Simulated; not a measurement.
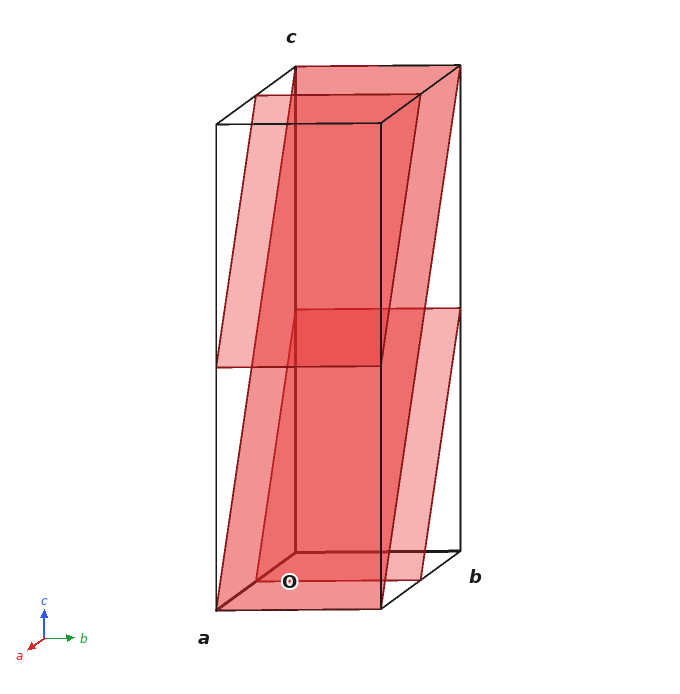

Every member of one family of equally spaced planes, hx + ky + lz = a whole number, that cuts the unit cell is shaded (one member passes through the origin O, touching the cell only at an edge or corner). Crystal: Ho, coordinates from a relaxation at fixed volume with DFT r2SCAN, scalar-relativistic, plane waves, PAW; the starting structure was generated, so it need not be a known form of this composition. Geometry calculated from the standardised cell; symmetry tolerance 0.002 Å.

a = 3.660 Å, b = 3.660 Å, c = 11.791 Å, α = 90.00°, β = 90.00°, γ = 120.00°.

Which (hkl) family is drawn?

(2 0 2), in four indices (2 0 −2 2); the opposite sign names the same planes. The member next to the origin meets the axes a at 1/2, b never, c at 1/2.

What is the spacing?

d = 1.530 Å.

The space group is P6₃/mmc (No. 194). How many reflections hkl are equivalent to this one (itself included), and does it occur?

12 reflections are equivalent in the Laue class 6/mmm. The space group allows the reflection.

The r2SCAN fixed-volume relaxation behind this (4 atoms in its input) needed 7.7 min on 4 threads (processor not recorded). The program was a development build.
